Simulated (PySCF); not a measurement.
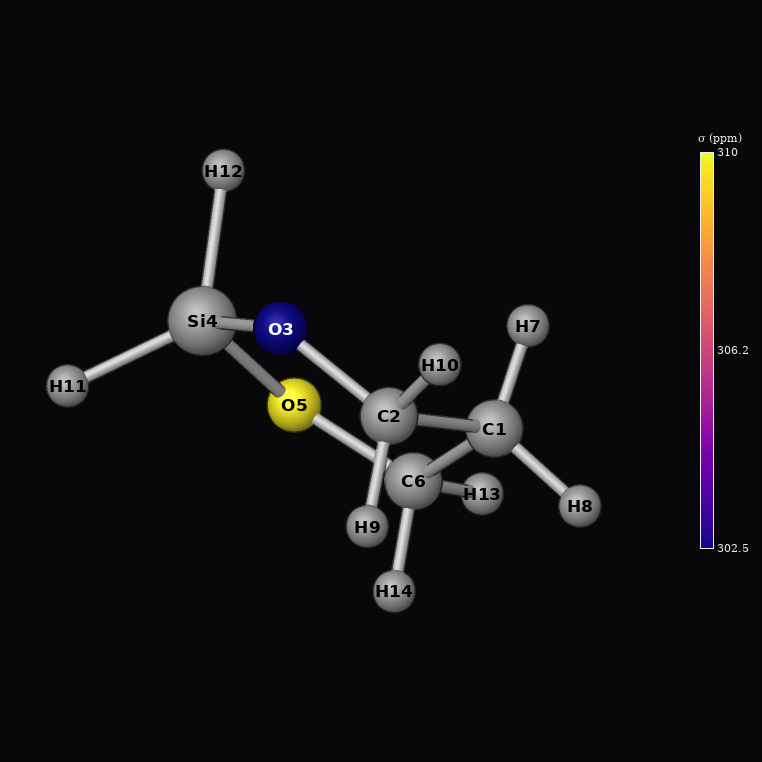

Atoms are coloured by their isotropic NMR shieldings (O only, the others grey). Geometry: a frame of a GFN2-xTB molecular-dynamics simulation, not a minimum. Level of theory: GIAO PBE0/pcSseg-1 NMR shielding, non-relativistic, gas phase (PySCF 2.14.0).

List the isotropic NMR shieldings of the O atoms.

```csv
atom,σ (ppm)
O3,302.5
O5,309.7
```

The PBE0/pcSseg-1 NMR shielding run behind this (14 atoms in its input) took 20 s (wall time) on one thread of Intel Xeon Platinum 8259CL, with a peak memory of 0.74 GiB. The host was shared with other jobs.
